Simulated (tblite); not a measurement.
# Geometry relaxation of C$_{3}$H$_{10}$OSi (part 1 of 2)

The run: geometry relaxation of C$_{3}$H$_{10}$OSi. Method and program: GFN2-xTB geometry optimisation, gas phase (tblite 0.8.0).

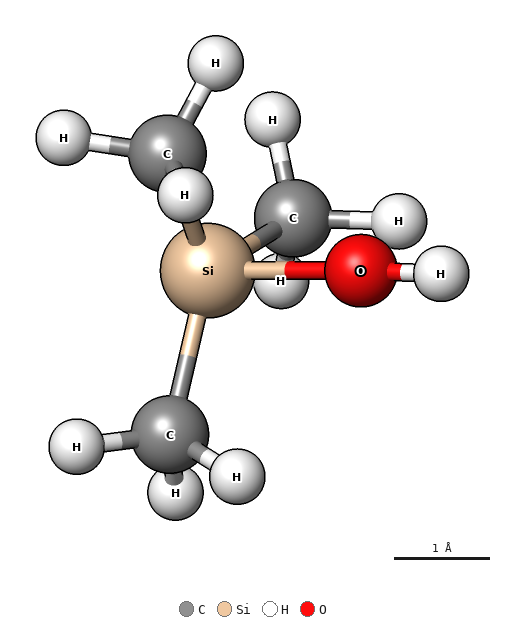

Fig. 1: The input geometry (ball-and-stick view, seen at a tilt). Bond lengths as drawn: C–H 1.09 to 1.15 Å, C–Si 1.80 to 1.85 Å, H–O 0.99 Å and O–Si 1.87 Å.

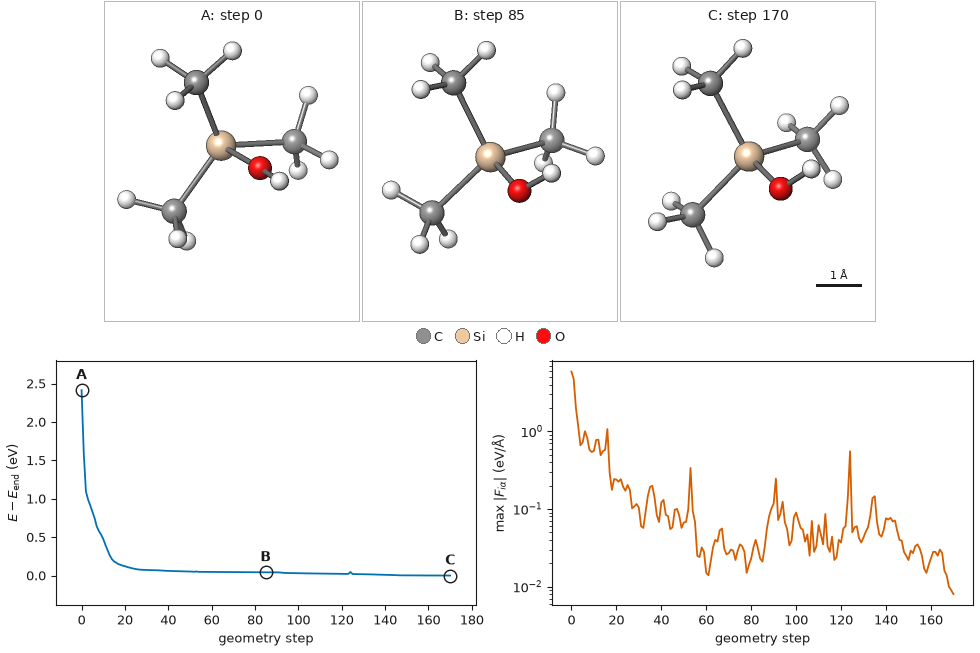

Fig. 2: Frames of the relaxation (ball-and-stick view, seen at a tilt) above the curves, on which the letters mark them (steps are counted from 0).

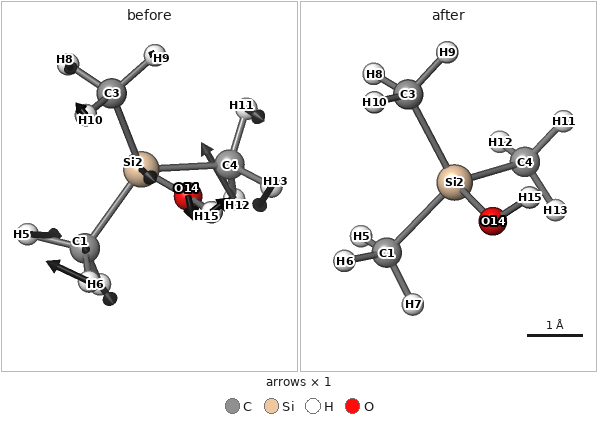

Fig. 3: Before (left) and after (right) the relaxation, at one scale (ball-and-stick view, seen at a tilt). The black arrows give the displacements, at true length. The atom that moves furthest after the best rigid fit is H12 (1.22 Å). Largest moves by element: H 1.22 Å, Si 0.66 Å, O 0.54 Å, C 0.14 Å. Among the contacts that change: Si2–O14 1.874 → 1.640 Å, C1–Si2 1.799 → 1.898 Å, Si2–C4 1.821 → 1.907 Å, C4–H13 1.148 → 1.086 Å. Among the angles that change: Si2–O14–H15 178.0° → 121.5°, C3–Si2–O14 81.1° → 110.8°, C4–Si2–O14 88.7° → 110.7°. After 170 geometry steps the energy has fallen by 2.414 eV. The largest force component goes from 5.9 to 0.008 eV/Å. (Atoms are counted from 1 in the order of the input.)

These pictures come from the run below.

Input file:
```
{"job": {"kind": "relax", "xc": "GFN2-xTB", "basis": "xTB"}, "charge": 0, "multiplicity": 1}
C     -1.440200     1.087400     0.007800
Si    -0.016500    -0.011400     0.034000
C      1.671300     0.697000     0.316600
C     -0.207500    -1.816000    -0.112700
H     -1.231600     2.014000    -0.532400
H     -1.688700     1.404700     1.043600
H     -2.356000     0.621000    -0.410800
H      1.981100     1.196100    -0.627000
H      2.419600    -0.052800     0.581800
H      1.615600     1.501400     1.077600
H      0.677900    -2.310700    -0.539500
H     -1.118500    -2.119900    -0.650200
H     -0.320900    -2.234400     0.950800
O      0.076800    -0.215300     1.895000
H      0.101600    -0.298500     2.879000
```

The first line tells a small driver script what to run in tblite; the rest is the geometry in Å.

Launched with:
```bash
OMP_NUM_THREADS=1 python <driver script> task.json out
```

What the program printed:
```
step      E/eV     max force
  0    -469.56149    6.147
  1    -470.37779    4.768
  2    -470.88058    2.035
  3    -470.98620    1.175
  4    -471.06231    0.675
  5    -471.14571    0.725
  6    -471.22688    1.095
  7    -471.33609    0.939
  8    -471.39639    0.657
  9    -471.44164    0.581
 10    -471.49904    0.656
 11    -471.57618    1.012
 12    -471.64700    0.958
 13    -471.71427    0.575
 14    -471.76183    0.558
 15    -471.79183    0.621
 16    -471.80734    1.310
 17    -471.82775    0.306
 18    -471.83543    0.247
 19    -471.84677    0.303
 20    -471.85328    0.317
 21    -471.86337    0.301
 22    -471.87110    0.265
 23    -471.87841    0.247
 24    -471.88474    0.213
 25    -471.89080    0.222
 26    -471.89553    0.197
 27    -471.89853    0.115
 28    -471.90042    0.124
 29    -471.90188    0.121
 30    -471.90298    0.120
 31    -471.90376    0.084
 32    -471.90432    0.073
 33    -471.90485    0.098
 34    -471.90563    0.149
 35    -471.90691    0.201
 36    -471.90875    0.226
 37    -471.91088    0.181
 38    -471.91281    0.106
 39    -471.91398    0.081
 40    -471.91478    0.151
 41    -471.91523    0.133
 42    -471.91643    0.097
 43    -471.91745    0.105
 44    -471.91824    0.070
 45    -471.91879    0.064
 46    -471.91947    0.101
 47    -471.92000    0.104
 48    -471.92045    0.084
 49    -471.92103    0.064
 50    -471.92205    0.077
 51    -471.92388    0.083
 52    -471.92603    0.119
 53    -471.92242    0.548
 54    -471.92697    0.123
 55    -471.92716    0.086
 56    -471.92743    0.025
 57    -471.92757    0.024
 58    -471.92793    0.047
 59    -471.92802    0.038
 60    -471.92812    0.022
 61    -471.92820    0.017
 62    -471.92834    0.023
 63    -471.92854    0.033
 64    -471.92884    0.042
 65    -471.92915    0.055
 66    -471.92943    0.082
 67    -471.92992    0.072
 68    -471.93014    0.031
 69    -471.93022    0.029
 70    -471.93031    0.036
 71    -471.93042    0.042
 72    -471.93059    0.039
 73    -471.93077    0.033
 74    -471.93093    0.033
 75    -471.93108    0.035
 76    -471.93125    0.035
 77    -471.93141    0.031
 78    -471.93151    0.019
 79    -471.93156    0.021
 80    -471.93163    0.023
 81    -471.93174    0.033
 82    -471.93189    0.041
 83    -471.93204    0.032
 84    -471.93215    0.028
 85    -471.93224    0.028
 86    -471.93237    0.033
 87    -471.93261    0.057
 88    -471.93313    0.081
 89    -471.93400    0.101
 90    -471.93468    0.161
 91    -471.93405    0.275
 92    -471.93718    0.085
 93    -471.93893    0.133
 94    -471.94157    0.140
 95    -471.94243    0.075
 96    -471.94293    0.064
 97    -471.94318    0.038
 98    -471.94364    0.048
 99    -471.94440    0.091
100    -471.94493    0.115
101    -471.94565    0.099
102    -471.94623    0.067
103    -471.94655    0.065
104    -471.94691    0.057
105    -471.94726    0.057
106    -471.94755    0.034
107    -471.94773    0.072
108    -471.94801    0.035
109    -471.94823    0.052
110    -471.94854    0.070
111    -471.94884    0.057
112    -471.94910    0.053
113    -471.94922    0.089
114    -471.94964    0.041
115    -471.94982    0.041
116    -471.95006    0.045
117    -471.95025    0.029
118    -471.95039    0.031
119    -471.95079    0.042
120    -471.95114    0.043
121    -471.95183    0.071
122    -471.95296    0.084
123    -471.95433    0.144
124    -471.92900    0.596
125    -471.95549    0.051
126    -471.95584    0.060
127    -471.95667    0.061
128    -471.95700    0.051
129    -471.95766    0.049
130    -471.95800    0.047
131    -471.95842    0.058
132    -471.95904    0.083
133    -471.95966    0.094
134    -471.96091    0.193
135    -471.96165    0.154
136    -471.96278    0.082
137    -471.96332    0.055
138    -471.96396    0.051
139    -471.96480    0.059
140    -471.96556    0.076
141    -471.96638    0.075
142    -471.96719    0.093
143    -471.96797    0.078
144    -471.96935    0.085
145    -471.97151    0.070
146    -471.97214    0.047
147    -471.97244    0.045
148    -471.97271    0.036
149    -471.97288    0.026
150    -471.97299    0.025
151    -471.97310    0.030
152    -471.97323    0.035
153    -471.97341    0.049
154    -471.97360    0.041
155    -471.97375    0.033
156    -471.97383    0.027
157    -471.97388    0.020
158    -471.97395    0.019
159    -471.97405    0.024
160    -471.97420    0.029
161    -471.97437    0.038
162    -471.97459    0.034
163    -471.97480    0.036
164    -471.97500    0.035
165    -471.97506    0.032
166    -471.97517    0.018
167    -471.97524    0.017
168    -471.97527    0.014
169    -471.97530    0.010
170    -471.97531    0.009
```

Trajectory as extended XYZ (Å, eV, eV/Å), 15 of the 171 frames kept, from step=0 to step=170:
```
15
Properties=species:S:1:pos:R:3:forces:R:3 step=0 energy=-469.56149
C    -1.4402    1.0874    0.0078   -2.6490   1.8980  -0.2040
Si   -0.0165   -0.0114    0.0340    1.5190  -0.9110   5.8860
C     1.6713    0.6970    0.3166    1.4240   1.7250  -1.7860
C    -0.2075   -1.8160   -0.1127   -0.4770  -2.9130   0.2830
H    -1.2316    2.0140   -0.5324   -0.2550  -0.1430  -0.0970
H    -1.6887    1.4047    1.0436    0.2090  -0.3580  -0.7460
H    -2.3560    0.6210   -0.4108    0.5580   0.4080   0.1610
H     1.9811    1.1961   -0.6270    0.4560  -0.1730   0.5360
H     2.4196   -0.0528    0.5818   -0.3270   0.3490  -0.0120
H     1.6156    1.5014    1.0776    0.1270  -0.7840  -0.4760
H     0.6779   -2.3107   -0.5395   -0.5530   0.0980  -0.0060
H    -1.1185   -2.1199   -0.6502    0.5390  -0.0370   0.0040
H    -0.3209   -2.2344    0.9508    0.1830   0.6310  -1.6830
O     0.0768   -0.2153    1.8950   -0.4870  -0.0300   0.0870
H     0.1016   -0.2985    2.8790   -0.2650   0.2400  -1.9470
15
Properties=species:S:1:pos:R:3:forces:R:3 step=12 energy=-471.64700
C    -1.4807    1.1280    0.0657    0.7760  -0.5440  -0.0110
Si    0.0144   -0.0740    0.5404   -0.7220   0.1240   0.6170
C     1.7478    0.7588    0.2692   -0.3330  -0.1720  -0.1360
C    -0.2053   -1.9122   -0.0913    0.1290   0.7800  -0.0030
H    -1.1529    1.9444   -0.5763   -0.0930  -0.1640  -0.0140
H    -1.8936    1.5698    0.9693    0.0480  -0.1340  -0.0830
H    -2.2724    0.5735   -0.4390    0.1500   0.1850   0.0650
H     1.9448    1.1518   -0.7250   -0.3440  -0.1720  -0.1240
H     2.5399    0.0330    0.4503   -0.0380   0.1940   0.2570
H     1.8467    1.6229    0.9265    0.0970  -0.3020   0.1500
H     0.6620   -2.2661   -0.6356    0.0460  -0.0260  -0.0410
H    -1.0683   -2.0149   -0.7416    0.0380   0.0620  -0.0180
H    -0.3626   -2.5634    0.7607    0.0330   0.0300   0.0220
O    -0.3114   -0.2719    2.1569   -0.0580   0.0690  -0.4150
H     0.1556   -0.2170    2.9835    0.2730   0.0690  -0.2650
15
Properties=species:S:1:pos:R:3:forces:R:3 step=24 energy=-471.88474
C    -1.4296    1.0862    0.0485   -0.0590  -0.0020   0.0150
Si   -0.0598   -0.0775    0.6592    0.1720  -0.0810  -0.0960
C     1.6478    0.6966    0.3111    0.0490   0.0260  -0.0080
C    -0.1862   -1.8253   -0.1029   -0.0210  -0.0260   0.0010
H    -1.0725    1.8620   -0.6212    0.0510  -0.0060   0.0730
H    -1.8690    1.5564    0.9221   -0.1260   0.1110  -0.1140
H    -2.2114    0.5512   -0.4786   -0.0660  -0.0160   0.0400
H     1.7257    1.0188   -0.7238    0.0080  -0.0100   0.0660
H     2.4662    0.0042    0.4927   -0.0460   0.0000   0.0230
H     1.8112    1.5697    0.9396    0.0080  -0.0230  -0.0540
H     0.6967   -2.1329   -0.6600   -0.0360   0.0860   0.1180
H    -1.0297   -1.9087   -0.7848    0.0360  -0.0070   0.0950
H    -0.3392   -2.5350    0.7079   -0.0020  -0.0610  -0.1610
O    -0.3366   -0.2113    2.2704    0.0750   0.0550   0.1420
H     0.3502   -0.1915    2.9335   -0.0420  -0.0460  -0.1390
15
Properties=species:S:1:pos:R:3:forces:R:3 step=36 energy=-471.90875
C    -1.4558    1.0836    0.0542    0.0090   0.0090  -0.0280
Si   -0.0695   -0.0696    0.6723   -0.1300   0.0850   0.0120
C     1.6414    0.6867    0.3112    0.0340   0.0190  -0.0090
C    -0.1895   -1.8140   -0.0905    0.0220  -0.0080  -0.0050
H    -1.0583    1.8321   -0.6256   -0.0460   0.0050   0.0210
H    -1.9284    1.6033    0.8839    0.0500  -0.0470  -0.0580
H    -2.2316    0.5431   -0.4804    0.0250   0.0020   0.0420
H     1.7490    0.9924   -0.7244   -0.0280  -0.0170   0.0120
H     2.4416   -0.0158    0.5224    0.0380  -0.0190   0.0190
H     1.8038    1.5649    0.9295    0.0300   0.0300  -0.0180
H     0.7118   -2.0719   -0.6348    0.0410  -0.0440  -0.0400
H    -1.0183   -1.8927   -0.7859   -0.0140  -0.0070  -0.0030
H    -0.3360   -2.5685    0.6766   -0.0130   0.0140   0.0010
O    -0.3068   -0.1416    2.2925    0.1070   0.0130   0.1990
H     0.4105   -0.2693    2.9126   -0.1230  -0.0360  -0.1450
15
Properties=species:S:1:pos:R:3:forces:R:3 step=49 energy=-471.92103
C    -1.4733    1.0922    0.0486   -0.0040  -0.0030  -0.0100
Si   -0.0692   -0.0350    0.6637    0.0130  -0.0290   0.0100
C     1.6604    0.6951    0.3133   -0.0320  -0.0300  -0.0070
C    -0.1811   -1.7984   -0.0799    0.0120   0.0340   0.0030
H    -1.1181    1.8443   -0.6472    0.0560   0.0120  -0.0120
H    -1.9380    1.6085    0.8808    0.0050   0.0050   0.0370
H    -2.2485    0.5298   -0.4597   -0.0250  -0.0480   0.0030
H     1.7791    0.9600   -0.7322    0.0370   0.0020   0.0260
H     2.4428   -0.0183    0.5630   -0.0010   0.0300  -0.0340
H     1.8356    1.5897    0.9063   -0.0240  -0.0180  -0.0570
H     0.7205   -2.0752   -0.6189   -0.0020   0.0240   0.0120
H    -1.0088   -1.8917   -0.7770    0.0140   0.0170   0.0240
H    -0.3332   -2.5407    0.6996   -0.0070   0.0310  -0.0100
O    -0.2930   -0.0775    2.2901    0.0060  -0.0130   0.0120
H     0.3888   -0.4200    2.8630   -0.0510  -0.0160   0.0010
```

Time and hardware: the GFN2-xTB geometry optimisation behind this (15 atoms in its input) took 1.3 s of wall time on one thread of Arm Neoverse V2. The host was shared, so the time is rough.
